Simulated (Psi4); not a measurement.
# Single-point calculation of GeN2H4F2

- system: GeN2H4F2
- method: B3LYP/def2-SVP, RKS (Psi4 1.11)

The geometry comes from this level: PBE0-D4/def2-TZVP.

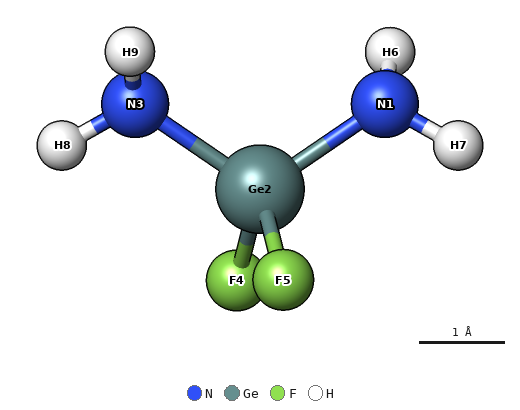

Fig. 1: The structure as given in the input (ball-and-stick view, seen at a tilt; atoms are numbered from 1 in the order of the input). Sticks mark near contacts. Bond lengths as drawn: F–Ge 1.73 Å, Ge–N 1.79 Å and H–N 1.01 Å.

Input (job.py):
```python
import psi4

psi4.set_memory(1600000000)
psi4.set_num_threads(1)
psi4.core.set_output_file('run.log', False)

geom = psi4.geometry("""
N     -0.357200     1.470600    -0.432900
Ge     0.131100    -0.254300    -0.371100
N      0.088800    -0.889600     1.305800
F     -0.830100    -1.356500    -1.291000
F      1.658800    -0.315400    -1.175700
H     -1.289100     1.676100    -0.105200
H     -0.173100     1.942600    -1.305600
H      0.163500    -1.892200     1.392000
H      0.695700    -0.427900     1.966600
symmetry c1
""")

psi4.set_options({
    'basis': 'def2-SVP',
    'scf_type': 'df',
    'orbital_optimizer_package': 'ooo',
})

E, wfn = psi4.energy('b3lyp', molecule=geom, return_wfn=True)
print('E =', round(E, 9))
for k, v in sorted(psi4.core.scalar_variables().items()):
    print(f'{k:45s} {v:18.10f}')
```

Run on 1 thread of Intel Xeon (Granite Rapids), 64 GiB of memory available, shared host.

Launched with:
```bash
python job.py
```

What the program printed:
```
=> Loading Basis Set <=

    Name: DEF2-SVP
    Role: ORBITAL
    Keyword: BASIS

         ---------------------------------------------------------
                                   SCF
                              RKS Reference
                        1 Threads,   1525 MiB Core
         ---------------------------------------------------------

  ==> Geometry <==

    Molecular point group: c1
    Full point group: C1

    Geometry (in Angstrom), charge = 0, multiplicity = 1:

       Center              X                  Y                   Z               Mass
    ------------   -----------------  -----------------  -----------------  -----------------
         N           -0.503557099712     1.756223387278    -0.015345870061    14.003074004430
         GE          -0.015257099712     0.031323387278     0.046454129939    73.921177761000
         N           -0.057557099712    -0.603976612722     1.723354129939    14.003074004430
         F           -0.976457099712    -1.070876612722    -0.873445870061    18.998403162730
         F            1.512442900288    -0.029776612722    -0.758145870061    18.998403162730
         H           -1.435457099712     1.961723387278     0.312354129939     1.007825032230
         H           -0.319457099712     2.228223387278    -0.888045870061     1.007825032230
         H            0.017142900288    -1.606576612722     1.809554129939     1.007825032230
         H            0.549342900288    -0.142276612722     2.384154129939     1.007825032230

  Running in c1 symmetry.

  Rotational constants: A =      0.11816  B =      0.11364  C =      0.10415 [cm^-1]
  Rotational constants: A =   3542.20603  B =   3406.87535  C =   3122.33821 [MHz]
  Nuclear repulsion =  439.085837754621252

  Charge       = 0
  Multiplicity = 1
  Electrons    = 68
  Nalpha       = 34
  Nbeta        = 34

  ==> Algorithm <==

  SCF Algorithm Type is DF.
  DIIS enabled.
  MOM disabled.
  Fractional occupation disabled.
  Guess Type is SAD.
  Energy threshold   = 1.00e-06
  Density threshold  = 1.00e-06
  Integral threshold = 1.00e-12

  ==> Primary Basis <==

  Basis Set: DEF2-SVP
    Blend: DEF2-SVP
    Number of shells: 48
    Number of basis functions: 108
    Number of Cartesian functions: 115
    Spherical Harmonics?: true
    Max angular momentum: 2

  ==> DFT Potential <==

   => LibXC <=

    Version 7.1.2

   => Composite Functional: B3LYP <=

    B3LYP Hyb-GGA Exchange-Correlation Functional

    Deriv               =              1
    GGA                 =           TRUE
    Meta                =          FALSE

    Exchange Hybrid     =           TRUE
    MP2 Hybrid          =          FALSE

   => Exchange Functionals <=

    0.0800   Slater exchange
    0.7200         Becke 88

   => Exact (HF) Exchange <=

    0.2000               HF

   => Correlation Functionals <=

    0.1900   Vosko, Wilk & Nusair (VWN5_RPA)
    0.8100   Lee, Yang & Parr

   => LibXC Density Thresholds  <==

    XC_HYB_GGA_XC_B3LYP:  1.00E-15

   => Molecular Quadrature <=

    Radial Scheme          =       TREUTLER
    Pruning Scheme         =           NONE
    Nuclear Scheme         =       TREUTLER

    Blocking Scheme        =         OCTREE
    BS radius alpha        =              1
    Pruning alpha          =              1
    Radial Points          =             75
    Spherical Points       =            302
    Total Points           =         194681
    Total Blocks           =           1515
    Max Points             =            256
    Max Functions          =            106
    Weights Tolerance      =       1.00E-15

   => Loading Basis Set <=

    Name: (DEF2-SVP AUX)
    Role: JKFIT
    Keyword: DF_BASIS_SCF

  ==> Integral Setup <==

  DFHelper Memory: AOs need 0.061 GiB; user supplied 0.705 GiB.
  SCF_SUBTYPE=INCORE selected. In-core MEM_DF algorithm will be used.
  Using in-core AOs.

  ==> MemDFJK: Density-Fitted J/K Matrices <==

    J tasked:                   Yes
    K tasked:                   Yes
    wK tasked:                   No
    Memory [MiB]:               721
    Algorithm:                 Core
    Schwarz Cutoff:           1E-12
    Mask sparsity (%):       1.3546
    Fitting Condition:        1E-10

   => Auxiliary Basis Set <=

  Basis Set: (DEF2-SVP AUX)
    Blend: DEF2-UNIVERSAL-JKFIT
    Number of shells: 184
    Number of basis functions: 646
    Number of Cartesian functions: 823
    Spherical Harmonics?: true
    Max angular momentum: 5

  Cached 100.0% of DFT collocation blocks in 0.413 [GiB].

  Minimum eigenvalue in the overlap matrix is 1.7201158847E-02.
  Reciprocal condition number of the overlap matrix is 3.6482548671E-03.
    Using symmetric orthogonalization.

  ==> Pre-Iterations <==

  SCF Guess: Superposition of Atomic Densities via on-the-fly atomic UHF (no occupation information).

   -------------------------
    Irrep   Nso     Nmo
   -------------------------
     A        108     108
   -------------------------
    Total     108     108
   -------------------------

  ==> Iterations <==

                           Total Energy        Delta E     RMS |[F,P]|

   @DF-RKS iter SAD: -2384.61732685011430   -2.38462e+03   0.00000e+00
   @DF-RKS iter   1: -2386.94525187707632   -2.38695e+03   2.24749e-02 ADIIS+DIIS
   @DF-RKS iter   2: -2386.94525187707632    0.00000e+00   3.40815e-02 EDIIS+DIIS
   @DF-RKS iter   3: -2388.23871788020460   -1.29347e+00   1.85116e-03 EDIIS+DIIS
   @DF-RKS iter   4: -2388.23871788020460    0.00000e+00   1.95276e-03 EDIIS+DIIS
   @DF-RKS iter   5: -2388.25096658161374   -1.22487e-02   1.53009e-04 ADIIS+DIIS
   @DF-RKS iter   6: -2388.25097254132743   -5.95971e-06   1.37381e-04 ADIIS+DIIS
   @DF-RKS iter   7: -2388.25106311118452   -9.05699e-05   5.56134e-06 DIIS
   @DF-RKS iter   8: -2388.25106321083831   -9.96538e-08   4.44612e-06 DIIS
   @DF-RKS iter   9: -2388.25106327763297   -6.67947e-08   5.57058e-07 Converged
  Energy and wave function converged.

  ==> Post-Iterations <==

   Electrons on quadrature grid:
      Ntotal   =   67.9999118701 ; deviation = -8.813e-05

    Orbital Energies [Eh]
    ---------------------

    Doubly Occupied:

       1A   -398.748765     2A    -49.808748     3A    -44.343863
       4A    -44.343276     5A    -44.342601     6A    -24.653026
       7A    -24.652992     8A    -14.330305     9A    -14.330293
      10A     -6.268709    11A     -4.444556    12A     -4.442985
      13A     -4.440682    14A     -1.282309    15A     -1.273784
      16A     -1.267972    17A     -1.264496    18A     -1.264001
      19A     -1.127474    20A     -1.100959    21A     -0.862332
      22A     -0.843346    23A     -0.562901    24A     -0.508768
      25A     -0.506967    26A     -0.450042    27A     -0.444924
      28A     -0.438602    29A     -0.395754    30A     -0.389390
      31A     -0.382698    32A     -0.376620    33A     -0.290900
      34A     -0.283164

    Virtual:

      35A      0.003188    36A      0.059811    37A      0.077806
      38A      0.086077    39A      0.114219    40A      0.118549
      41A      0.148264    42A      0.168929    43A      0.205773
      44A      0.347723    45A      0.365864    46A      0.376618
      47A      0.412475    48A      0.467443    49A      0.551262
      50A      0.586510    51A      0.633790    52A      0.668828
      53A      0.701068    54A      0.726860    55A      0.733430
      56A      0.800397    57A      0.803306    58A      0.855385
      59A      0.882051    60A      0.920238    61A      0.942597
      62A      0.957805    63A      0.981169    64A      1.207352
      65A      1.225750    66A      1.253751    67A      1.272858
      68A      1.313865    69A      1.348824    70A      1.395159
      71A      1.430205    72A      1.568242    73A      1.574656
      74A      1.697376    75A      1.705850    76A      1.711309
      77A      1.769344    78A      1.814292    79A      1.845625
      80A      2.082544    81A      2.100160    82A      2.114140
      83A      2.133009    84A      2.244401    85A      2.344931
      86A      2.378934    87A      2.462407    88A      2.518789
      89A      2.572286    90A      2.600489    91A      2.644690
      92A      2.702647    93A      2.708731    94A      2.808535
      95A      3.073386    96A      3.076599    97A      3.090712
      98A      3.093446    99A      3.102009   100A      3.108779
     101A      3.135938   102A      3.199120   103A      3.235505
     104A      3.264204   105A      3.316171   106A      3.329603
     107A      3.444769   108A      3.561610

    Final Occupation by Irrep:
              A
    DOCC [    34 ]
    NA   [    34 ]
    NB   [    34 ]

  @DF-RKS Final Energy: -2388.25106327764615

   => Energetics <=

    Nuclear Repulsion Energy =            439.0858377546212523
    One-Electron Energy =               -4199.9236589626088971
    Two-Electron Energy =                1465.6547664563854596
    DFT Exchange-Correlation Energy =     -93.0680085260438830
    Empirical Dispersion Energy =           0.0000000000000000
    VV10 Nonlocal Energy =                  0.0000000000000000
    Total Energy =                      -2388.2510632776461534

Computation Completed

Properties will be evaluated at   0.000000,   0.000000,   0.000000 [a0]

Properties computed using the SCF density matrix

 Multipole Moments:

 ------------------------------------------------------------------------------------
     Multipole            Electronic (a.u.)      Nuclear  (a.u.)        Total (a.u.)
 ------------------------------------------------------------------------------------

 L = 1.  Multiply by 2.5417464519 to convert [e a0] to [Debye]
 Dipole X            :          1.2291383           -1.4750877           -0.2459493
 Dipole Y            :         -2.5244652            3.0297796            0.5053144
 Dipole Z            :         -3.7415021            4.4905200            0.7490178
 Magnitude           :                                                    0.9364088

 ------------------------------------------------------------------------------------

	total time  =          5 seconds =       0.08 minutes
```

Standard output:
```
E = -2388.251063278
CURRENT ENERGY                                  -2388.2510632776
CURRENT REFERENCE ENERGY                        -2388.2510632776
DFT FUNCTIONAL TOTAL ENERGY                     -2388.2510632776
DFT TOTAL ENERGY                                -2388.2510632776
DFT VV10 ENERGY                                     0.0000000000
DFT XC ENERGY                                     -93.0680085260
GRID ELECTRONS ALPHA                               33.9999559351
GRID ELECTRONS BETA                                33.9999559351
GRID ELECTRONS TOTAL                               67.9999118701
NUCLEAR REPULSION ENERGY                          439.0858377546
ONE-ELECTRON ENERGY                             -4199.9236589626
SCF ITERATION ENERGY                            -2388.2510632776
SCF ITERATIONS                                      9.0000000000
SCF TOTAL ENERGY                                -2388.2510632776
TWO-ELECTRON ENERGY                              1465.6547664564
XC GRID RADIAL POINTS                              75.0000000000
XC GRID SPHERICAL POINTS                          302.0000000000
XC GRID TOTAL POINTS                           194681.0000000000
```

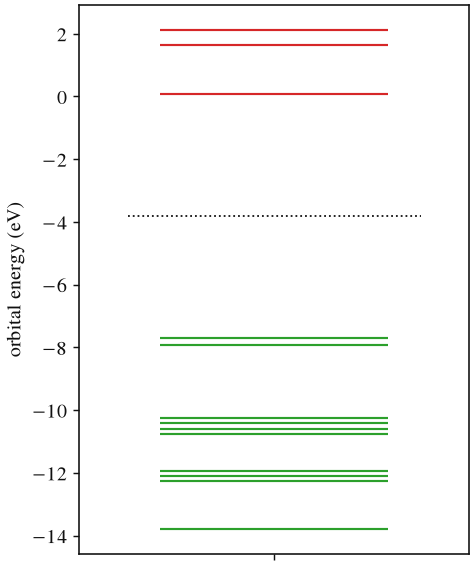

Fig. 2: Orbital energies near the frontier; the dotted line parts filled from empty levels, and levels within 0.02 eV of each other stand side by side. Highest filled −7.71 eV, lowest empty 0.09 eV, 7.80 eV apart.

Summary:

| quantity | value |
| --- | --- |
| outcome | converged |
| total energy | −2388.251063 hartree |
| basis functions | 108 |
| HOMO | −7.71 eV |
| LUMO | 0.09 eV |
| dipole moment | 2.38 D |
| wall time | 6 s |
| peak memory | 0.7 GiB |
